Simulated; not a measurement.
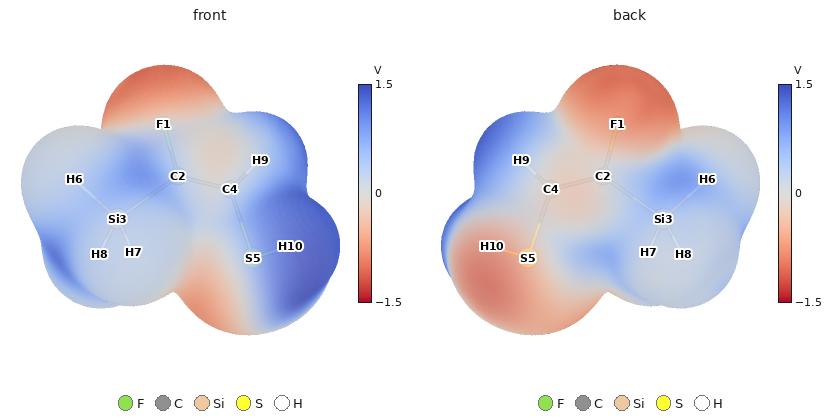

The picture shows: C$_{2}$H$_{5}$FSSi. The molecular electrostatic potential painted on the density surface at 0.002 e/bohr³, seen from the front and from behind; the colour scale runs from red (negative) to blue (positive).

Computed with RKS PBE0/6-31G.

```xyz
10

F    -1.5309    0.5178    1.1549
C    -0.6348    0.1787    0.1321
Si    0.4214   -1.3648    0.5454
C    -0.6443    0.9511   -0.9550
S     0.3349    0.5167   -2.4256
H     0.3812   -1.5174    2.0354
H     1.8283   -1.1641    0.0740
H    -0.1642   -2.5852   -0.1026
H    -1.3035    1.8087   -1.0313
H     1.0536    1.6880   -2.5101
```

Q: Which sites attract a positive test charge, and which a negative one?

A: A positive charge is drawn to the negative regions and a negative charge to the positive ones. The most negative region (about −1.0 V) lies over F1, the most positive (about +1.4 V) over S5 and H10.

Time and hardware: the PBE0/6-31G relaxation behind this (10 atoms in its input) took 65 s on one thread (processor not recorded). Launch command: `dft run input.yaml --threads 1 --pin off --max-ram 2048MiB --backend cpu --events-out ev --progress --plain --runs-dir out`. The program was a development build.
